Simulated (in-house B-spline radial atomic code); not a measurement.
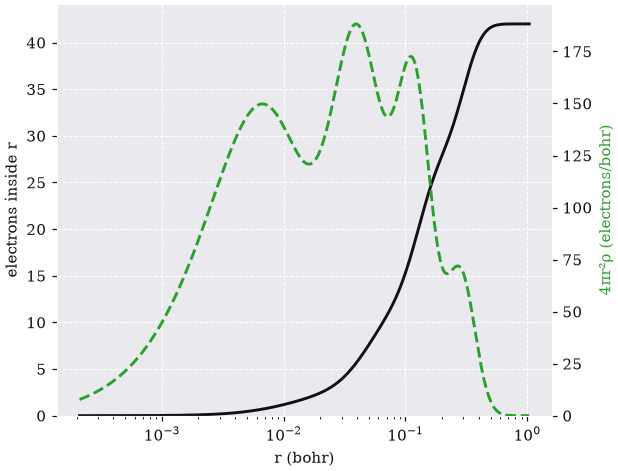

System: the americium ion Am⁵³⁺, configuration [Kr] 4d6 (high spin). All numbers are computed, not measured: scalar-relativistic (spin-free one-electron X2C) BLYP, spin-polarised, spherical fractional occupations, Fermi nucleus, basis-set limit (an in-house B-spline radial code). Radial functions and radii carry no picture-change correction.

The plot shows the number of electrons inside radius r (solid) and the radial density 4πr²ρ (dashed).

What does the plot show?

Answer. The count levels off at 42 electrons. Half of them lie within 0.134 bohr, 90 % within 0.347 bohr and 99 % within 0.496 bohr. The radial density has minima at 0.016, 0.071 and 0.22 bohr, where the count stands at 2.0, 10.9 and 29.3; these part the shells that the density resolves.

Time and hardware: the calculation behind this took 0.28 s of wall time on one thread (processor not recorded).
